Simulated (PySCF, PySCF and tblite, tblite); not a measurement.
**2,2-dimethyl-1,3-propanediamine (C5H14N2): a scan of pyramidal angle**

Aim: follow energy and NMR parameters of 2,2-dimethyl-1,3-propanediamine (C5H14N2) (`CC(C)(CN)CN`) along pyramidal angle.

Programs: PySCF 2.14.0 with density-fitted response routines of our own, and tblite 0.8.0. All values are computed, except where a source is named. Atoms count from 0 throughout.

## 1. The molecule as given

21 atoms, charge 0, multiplicity 1; geometry from: force field or distance geometry start.

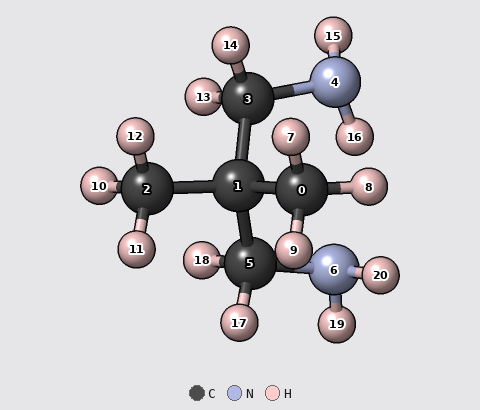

The starting geometry (carbon dark grey, nitrogen light blue, hydrogen pink), atoms numbered.

## 2. GFN2-xTB relaxation, start minimum

The job: settings as JSON, then the geometry in Å.

```
{"job": {"xc": "GFN2-xTB", "basis": "xTB", "kind": "relax"}, "charge": 0, "multiplicity": 1}
C     -0.718900     0.763100     1.255500
C     -0.016400     0.456500    -0.082600
C      0.078000     1.760100    -0.882600
C      1.441700    -0.024100     0.175600
N      1.529900    -1.212800     1.049000
C     -0.831300    -0.570700    -0.920100
N     -0.998700    -1.886300    -0.310700
H     -0.178000     1.536400     1.826200
H     -0.811000    -0.117400     1.902000
H     -1.744300     1.143100     1.080400
H      0.573100     1.603200    -1.846100
H     -0.934100     2.157200    -1.097400
H      0.617600     2.537400    -0.330200
H      1.926600    -0.261500    -0.778000
H      2.025700     0.777600     0.652000
H      2.442100    -1.644200     0.942100
H      0.849500    -1.891200     0.689900
H     -1.822900    -0.165000    -1.128100
H     -0.335200    -0.710500    -1.881300
H     -1.598700    -2.453300    -0.897200
H     -1.503700    -1.780700     0.581100
```

The run is started by

```
> OMP_NUM_THREADS=1 python ens_run.py task.json out
```

The driver reads the study from task.json and runs its stages one after another.

Log:

```text
step      E/eV     max force
  0    -643.89816    0.783
  1    -643.94037    0.431
  2    -643.95763    0.341
  3    -643.97465    0.277
  4    -643.99087    0.305
  5    -644.00197    0.190
  6    -644.00717    0.149
  7    -644.00972    0.104
  8    -644.01140    0.097
  9    -644.01257    0.079
 10    -644.01355    0.067
 11    -644.01484    0.095
 12    -644.01684    0.150
 13    -644.01940    0.154
 14    -644.02177    0.135
 15    -644.02344    0.097
 16    -644.02455    0.067
 17    -644.02532    0.066
 18    -644.02581    0.040
 19    -644.02613    0.039
 20    -644.02646    0.049
 21    -644.02688    0.062
 22    -644.02737    0.051
 23    -644.02784    0.045
 24    -644.02827    0.050
 25    -644.02874    0.059
 26    -644.02919    0.055
 27    -644.02956    0.043
 28    -644.02986    0.043
 29    -644.03017    0.051
 30    -644.03052    0.062
 31    -644.03080    0.043
 32    -644.03098    0.032
 33    -644.03112    0.028
 34    -644.03129    0.042
 35    -644.03149    0.049
 36    -644.03166    0.033
 37    -644.03177    0.019
 38    -644.03183    0.018
 39    -644.03189    0.017
 40    -644.03195    0.017
 41    -644.03201    0.015
 42    -644.03208    0.023
 43    -644.03215    0.022
 44    -644.03221    0.017
 45    -644.03225    0.017
 46    -644.03229    0.017
 47    -644.03233    0.013
 48    -644.03236    0.010
 49    -644.03237    0.009
 50    -644.03239    0.011
 51    -644.03241    0.011
 52    -644.03242    0.009
 53    -644.03244    0.009
 54    -644.03245    0.007
 55    -644.03246    0.009
 56    -644.03247    0.009
 57    -644.03249    0.009
 58    -644.03250    0.007
 59    -644.03251    0.007
 60    -644.03251    0.006
 61    -644.03252    0.005
 62    -644.03252    0.004
 63    -644.03253    0.004
 64    -644.03253    0.004
 65    -644.03253    0.005
 66    -644.03254    0.004
 67    -644.03254    0.005
 68    -644.03254    0.005
 69    -644.03255    0.004
 70    -644.03255    0.005
 71    -644.03255    0.006
 72    -644.03256    0.008
 73    -644.03256    0.006
 74    -644.03257    0.004
 75    -644.03257    0.004
 76    -644.03257    0.005
 77    -644.03258    0.004
 78    -644.03258    0.005
 79    -644.03258    0.005
 80    -644.03259    0.005
 81    -644.03259    0.004
 82    -644.03260    0.004
 83    -644.03260    0.002
```

The energy fell by 0.134 eV, and the atoms moved 0.10 Å (root mean square).

## 3. Relaxed scan, pyramidal angle

The job: settings as JSON, then the geometry in Å.

```
{"job": {"xc": "GFN2-xTB", "basis": "xTB", "coordinate": [["t", [16, 3, 15, 4], 0.3333333333333333], ["t", [3, 15, 16, 4], 0.3333333333333333], ["t", [15, 16, 3, 4], 0.3333333333333333]], "kind": "drive"}, "charge": 0, "multiplicity": 1}
C     -0.689932     0.721851     1.259487
C     -0.014220     0.460558    -0.087389
C      0.062543     1.769900    -0.879804
C      1.416781    -0.057407     0.142167
N      1.443963    -1.183287     1.060342
C     -0.831589    -0.539625    -0.928817
N     -1.007397    -1.832982    -0.280872
H     -0.205816     1.557783     1.757838
H     -0.594166    -0.149220     1.899966
H     -1.742029     0.964654     1.121775
H      0.535694     1.609142    -1.846475
H     -0.933908     2.172849    -1.048201
H      0.642287     2.509942    -0.333639
H      1.858631    -0.291188    -0.843027
H      2.014143     0.745450     0.588797
H      2.382020    -1.566646     1.105942
H      0.819614    -1.903223     0.703954
H     -1.795562    -0.063722    -1.180544
H     -0.300627    -0.720205    -1.869269
H     -1.503532    -2.463610    -0.901870
H     -1.565819    -1.724072     0.559168
```

Log:

```text
point  coordinate     E/eV
  0    -36.300     -644.03253
  1    -26.700     -643.97325
  2    -13.900     -643.83929
  3      0.100     -643.77595
  4     14.100     -643.86794
  5     26.800     -644.01620
  6     36.400     -644.08032
  7     44.100     -644.00260
```

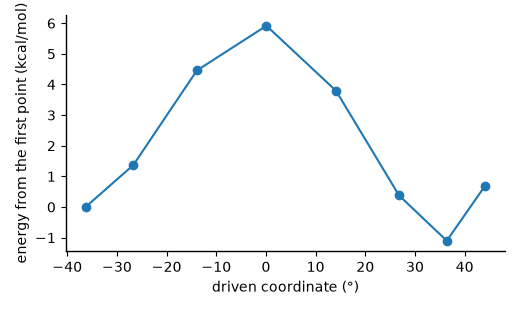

Energy along the scan.

## 4. Relaxed scan, pyramidal angle

job is that of step 3.

Log:

```text
point  coordinate     E/eV
  0    -44.100     -643.95352
```

## 5. Shieldings, coordinate held at 44.1: revPBE/pcSseg-1

The job: settings as JSON, then the geometry in Å.

```
{"job": {"kind": "nmr", "xc": "revPBE", "basis": "pcSseg-1", "every": 1, "pop": false}, "charge": 0, "multiplicity": 1}
C     -0.579841     0.687019     1.288553
C      0.024979     0.441839    -0.096356
C      0.046110     1.766372    -0.865844
C      1.482242    -0.064209     0.018910
N      1.706473    -1.311986     0.749971
C     -0.832438    -0.555905    -0.899681
N     -0.980862    -1.840146    -0.224997
H     -0.000511     1.439738     1.819357
H     -0.590438    -0.219978     1.889275
H     -1.603546     1.045921     1.197127
H      0.466402     1.626258    -1.859219
H     -0.960874     2.165443    -0.971420
H      0.651259     2.500867    -0.339928
H      1.875206    -0.210039    -0.992626
H      2.086037     0.716059     0.494465
H      1.327922    -1.129413     1.680614
H      0.983516    -1.933886     0.374733
H     -1.805122    -0.083617    -1.119805
H     -0.334961    -0.745896    -1.855111
H     -1.392972    -2.520141    -0.853796
H     -1.598160    -1.748252     0.574879
```

Log:

```text
coarse grid: 16240 points
cycle   1  E = -308.1425971274  dE =  3.902e-01  |g| = 7.087e-01  |ddm| = 3.857e+00
cycle   2  E = -307.9540406353  dE =  1.886e-01  |g| = 1.128e+00  |ddm| = 1.938e+00
cycle   3  E = -308.2716245064  dE = -3.176e-01  |g| = 8.686e-02  |ddm| = 1.272e+00
cycle   4  E = -308.2729505298  dE = -1.326e-03  |g| = 3.836e-02  |ddm| = 1.182e-01
cycle   5  E = -308.2732764873  dE = -3.260e-04  |g| = 7.549e-03  |ddm| = 3.737e-02
cycle   6  E = -308.2732873449  dE = -1.086e-05  |g| = 2.898e-03  |ddm| = 7.904e-03
cycle   7  E = -308.2732890580  dE = -1.713e-06  |g| = 6.743e-04  |ddm| = 2.944e-03
final grid: 153232 points
cycle   8  E = -308.3155709762  dE = -1.258e-04  |g| = 1.709e-02  |ddm| = 7.584e-02
cycle   9  E = -308.3154581774  dE =  1.128e-04  |g| = 2.711e-02  |ddm| = 4.193e-02
cycle  10  E = -308.3156446302  dE = -1.865e-04  |g| = 1.823e-03  |ddm| = 2.734e-02
cycle  11  E = -308.3156452626  dE = -6.324e-07  |g| = 7.355e-04  |ddm| = 2.576e-03
cycle  12  E = -308.3156453765  dE = -1.140e-07  |g| = 1.189e-04  |ddm| = 6.147e-04
cycle  13  E = -308.3156453784  dE = -1.900e-09  |g| = 7.268e-05  |ddm| = 1.826e-04
cycle  14  E = -308.3156453796  dE = -1.134e-09  |g| = 8.392e-06  |ddm| = 7.087e-05
cycle  15  E = -308.3156453796  dE = -1.648e-11  |g| = 1.712e-06  |ddm| = 1.149e-05
converged SCF energy = -308.3156453796

GIAO shielding tensors (ppm)
atom      isotropic    diamagn.    paramagn.     s11        s22        s33       span
  0 C      161.963     248.875     -86.912    142.988    160.620    182.281     39.293
  1 C      144.574     247.675    -103.101    139.961    144.667    149.094      9.133
  2 C      152.933     247.239     -94.306    135.677    137.480    185.642     49.965
  3 C      117.373     244.472    -127.099     91.395    117.163    143.560     52.165
  4 N      219.094     319.026     -99.932    205.746    211.216    240.320     34.574
  5 C      120.994     246.327    -125.332     99.607    120.723    142.652     43.045
  6 N      221.106     313.287     -92.181    195.691    227.527    240.099     44.407
  7 H       31.140      32.194      -1.054     27.685     28.394     37.341      9.655
  8 H       29.939      33.292      -3.353     26.496     29.036     34.285      7.790
  9 H       31.204      32.307      -1.103     28.075     28.468     37.070      8.995
 10 H       31.030      31.369      -0.339     27.318     28.733     37.039      9.721
 11 H       31.084      31.439      -0.355     27.502     28.700     37.051      9.549
 12 H       31.094      31.407      -0.313     27.666     28.560     37.055      9.389
 13 H       28.741      31.638      -2.897     24.056     29.770     32.396      8.339
 14 H       29.112      31.781      -2.670     23.632     29.996     33.707     10.075
 15 H       31.411      33.509      -2.098     25.584     31.315     37.333     11.748
 16 H       27.605      32.336      -4.731     17.819     26.655     38.340     20.522
 17 H       28.388      32.405      -4.017     22.154     29.748     33.263     11.109
 18 H       28.819      32.599      -3.780     25.188     29.523     31.747      6.558
 19 H       30.842      30.247       0.595     23.606     27.915     41.004     17.398
 20 H       31.253      32.582      -1.329     23.813     31.848     38.097     14.285
```

It took 44 s on 1 thread of Arm Neoverse V2, shared host; peak memory 0.68 GiB.

Key values: HOMO -4.70 eV, LUMO 0.34 eV; dipole 3.19 D.

## 6. Shieldings, coordinate held at 0.1: revPBE/pcSseg-1

The job: settings as JSON, then the geometry in Å.

```
{"job": {"kind": "nmr", "xc": "revPBE", "basis": "pcSseg-1", "every": 1, "pop": false}, "charge": 0, "multiplicity": 1}
C     -0.642391     0.685141     1.257135
C     -0.007675     0.456199    -0.114939
C      0.049659     1.779858    -0.881399
C      1.438213    -0.075501     0.065465
N      1.519566    -1.258759     0.854769
C     -0.847390    -0.531749    -0.946017
N     -1.041066    -1.816817    -0.288821
H     -0.151468     1.514347     1.761446
H     -0.525879    -0.202857     1.873052
H     -1.700952     0.919888     1.160260
H      0.476649     1.632729    -1.871122
H     -0.947321     2.199976    -0.997550
H      0.664351     2.501061    -0.348200
H      1.859656    -0.236581    -0.942720
H      2.032778     0.704505     0.547809
H      2.077353    -1.298088     1.678475
H      0.994258    -2.055598     0.559769
H     -1.805296    -0.040638    -1.195797
H     -0.324442    -0.727234    -1.887252
H     -1.568008    -2.435814    -0.895701
H     -1.576640    -1.691599     0.563336
```

Log:

```text
coarse grid: 16240 points
cycle   1  E = -308.1237593947  dE =  4.439e-01  |g| = 7.452e-01  |ddm| = 3.894e+00
cycle   2  E = -307.8851016411  dE =  2.387e-01  |g| = 1.240e+00  |ddm| = 2.152e+00
cycle   3  E = -308.2635307383  dE = -3.784e-01  |g| = 9.721e-02  |ddm| = 1.493e+00
cycle   4  E = -308.2653041608  dE = -1.773e-03  |g| = 4.167e-02  |ddm| = 1.359e-01
cycle   5  E = -308.2656954825  dE = -3.913e-04  |g| = 6.992e-03  |ddm| = 3.885e-02
cycle   6  E = -308.2657052930  dE = -9.811e-06  |g| = 2.483e-03  |ddm| = 8.400e-03
final grid: 153232 points
cycle   7  E = -308.3088130966  dE = -1.118e-04  |g| = 1.744e-02  |ddm| = 6.964e-02
cycle   8  E = -308.3086856365  dE =  1.275e-04  |g| = 2.835e-02  |ddm| = 4.497e-02
cycle   9  E = -308.3088900588  dE = -2.044e-04  |g| = 1.672e-03  |ddm| = 2.929e-02
cycle  10  E = -308.3088906172  dE = -5.585e-07  |g| = 6.009e-04  |ddm| = 2.278e-03
cycle  11  E = -308.3088906993  dE = -8.212e-08  |g| = 7.222e-05  |ddm| = 4.669e-04
cycle  12  E = -308.3088907002  dE = -9.097e-10  |g| = 3.655e-05  |ddm| = 1.200e-04
cycle  13  E = -308.3088907005  dE = -2.694e-10  |g| = 1.088e-05  |ddm| = 5.118e-05
converged SCF energy = -308.3088907005

GIAO shielding tensors (ppm)
atom      isotropic    diamagn.    paramagn.     s11        s22        s33       span
  0 C      160.608     248.145     -87.537    141.898    158.145    181.780     39.882
  1 C      143.365     246.520    -103.155    137.680    145.790    146.625      8.944
  2 C      154.285     246.647     -92.362    133.384    143.286    186.186     52.802
  3 C      121.226     242.492    -121.266     93.201    122.523    147.955     54.754
  4 N      243.071     316.907     -73.835    186.064    261.216    281.934     95.871
  5 C      119.491     245.615    -126.124    100.439    118.157    139.876     39.437
  6 N      221.095     312.894     -91.799    194.088    225.450    243.747     49.659
  7 H       31.246      31.964      -0.718     27.636     28.639     37.462      9.826
  8 H       29.021      32.299      -3.278     25.619     28.553     32.891      7.272
  9 H       31.346      32.179      -0.834     27.706     29.232     37.098      9.392
 10 H       31.010      31.013      -0.003     27.311     28.699     37.021      9.710
 11 H       30.954      31.102      -0.148     27.325     28.576     36.961      9.637
 12 H       31.280      31.207       0.073     27.675     28.638     37.527      9.852
 13 H       27.866      30.626      -2.761     21.871     29.341     32.386     10.515
 14 H       29.247      31.539      -2.292     24.130     30.290     33.322      9.193
 15 H       30.977      31.953      -0.976     24.547     26.432     41.951     17.404
 16 H       29.253      32.670      -3.416     18.917     29.164     39.679     20.762
 17 H       28.404      32.221      -3.817     22.288     29.699     33.224     10.936
 18 H       28.840      32.172      -3.331     25.297     29.385     31.839      6.542
 19 H       31.068      30.059       1.009     23.712     28.063     41.429     17.717
 20 H       31.136      32.674      -1.538     23.731     32.542     37.135     13.404
```

Wall time 40 s (1 thread of Arm Neoverse V2, shared host); peak memory 0.7 GiB.

Key values: HOMO -4.08 eV, LUMO 0.61 eV; dipole 1.17 D.

## 7. Shieldings, coordinate held at -44.1: revPBE/pcSseg-1

The job: settings as JSON, then the geometry in Å.

```
{"job": {"kind": "nmr", "xc": "revPBE", "basis": "pcSseg-1", "every": 1, "pop": false}, "charge": 0, "multiplicity": 1}
C     -0.700845     0.728446     1.259873
C     -0.015830     0.462943    -0.081665
C      0.070357     1.769382    -0.877759
C      1.410983    -0.060448     0.159238
N      1.441610    -1.165731     1.129731
C     -0.828756    -0.537369    -0.927682
N     -0.987804    -1.836802    -0.287203
H     -0.218001     1.564263     1.759950
H     -0.612068    -0.141259     1.903792
H     -1.751237     0.973060     1.111888
H      0.548958     1.603663    -1.840972
H     -0.924047     2.173696    -1.053988
H      0.649016     2.509492    -0.330508
H      1.842051    -0.341132    -0.814316
H      2.019440     0.752941     0.571114
H      2.361078    -1.586639     0.989810
H      0.831142    -1.862556     0.692096
H     -1.797785    -0.068085    -1.171356
H     -0.301252    -0.706660    -1.872721
H     -1.492947    -2.463873    -0.904729
H     -1.533614    -1.736157     0.562355
```

Log:

```text
coarse grid: 16240 points
cycle   1  E = -308.1396473156  dE =  3.916e-01  |g| = 7.155e-01  |ddm| = 3.870e+00
cycle   2  E = -307.9253945284  dE =  2.143e-01  |g| = 1.177e+00  |ddm| = 2.026e+00
cycle   3  E = -308.2701486884  dE = -3.448e-01  |g| = 9.854e-02  |ddm| = 1.368e+00
cycle   4  E = -308.2719424137  dE = -1.794e-03  |g| = 4.088e-02  |ddm| = 1.310e-01
cycle   5  E = -308.2723171858  dE = -3.748e-04  |g| = 6.952e-03  |ddm| = 3.847e-02
cycle   6  E = -308.2723275797  dE = -1.039e-05  |g| = 1.711e-03  |ddm| = 7.607e-03
cycle   7  E = -308.2723281841  dE = -6.045e-07  |g| = 6.477e-04  |ddm| = 2.170e-03
final grid: 153232 points
cycle   8  E = -308.3148831146  dE = -1.223e-04  |g| = 1.699e-02  |ddm| = 7.496e-02
cycle   9  E = -308.3147676224  dE =  1.155e-04  |g| = 2.739e-02  |ddm| = 4.179e-02
cycle  10  E = -308.3149547713  dE = -1.871e-04  |g| = 1.872e-03  |ddm| = 2.766e-02
cycle  11  E = -308.3149554804  dE = -7.092e-07  |g| = 6.149e-04  |ddm| = 2.471e-03
cycle  12  E = -308.3149555654  dE = -8.497e-08  |g| = 8.544e-05  |ddm| = 5.141e-04
cycle  13  E = -308.3149555667  dE = -1.299e-09  |g| = 4.032e-05  |ddm| = 1.143e-04
cycle  14  E = -308.3149555670  dE = -3.205e-10  |g| = 1.351e-05  |ddm| = 4.356e-05
converged SCF energy = -308.3149555670

GIAO shielding tensors (ppm)
atom      isotropic    diamagn.    paramagn.     s11        s22        s33       span
  0 C      161.490     247.634     -86.144    142.468    160.463    181.540     39.072
  1 C      144.197     245.317    -101.120    140.928    145.072    146.590      5.663
  2 C      151.937     246.611     -94.674    130.598    139.064    186.150     55.552
  3 C      120.183     245.956    -125.773    103.998    115.885    140.666     36.669
  4 N      222.779     312.678     -89.899    191.899    221.148    255.289     63.390
  5 C      118.738     245.617    -126.879    100.965    115.696    139.554     38.589
  6 N      220.533     313.322     -92.789    194.020    225.494    242.086     48.067
  7 H       31.022      31.333      -0.310     27.447     28.309     37.311      9.865
  8 H       29.027      31.434      -2.407     24.684     29.057     33.340      8.656
  9 H       31.349      31.867      -0.518     27.866     29.035     37.146      9.279
 10 H       30.994      31.099      -0.105     27.368     28.643     36.971      9.604
 11 H       30.926      31.090      -0.164     27.493     28.493     36.791      9.298
 12 H       31.063      31.083      -0.020     27.508     28.504     37.176      9.668
 13 H       28.345      32.714      -4.369     23.905     29.182     31.949      8.044
 14 H       29.003      31.809      -2.807     24.185     29.626     33.198      9.013
 15 H       31.483      29.769       1.714     24.172     28.583     41.694     17.522
 16 H       27.757      31.854      -4.097     16.778     28.190     38.305     21.527
 17 H       28.444      32.251      -3.807     22.567     29.735     33.030     10.463
 18 H       28.883      32.245      -3.361     25.121     29.597     31.932      6.811
 19 H       30.891      29.998       0.893     23.609     27.800     41.266     17.657
 20 H       31.036      32.391      -1.355     23.845     32.101     37.161     13.316
```

It took 41 s on 1 thread of Arm Neoverse V2, shared host; peak memory 0.7 GiB.

In short: HOMO -4.94 eV, LUMO 0.50 eV; dipole 2.08 D.

(Continued in part 2 of 3.)
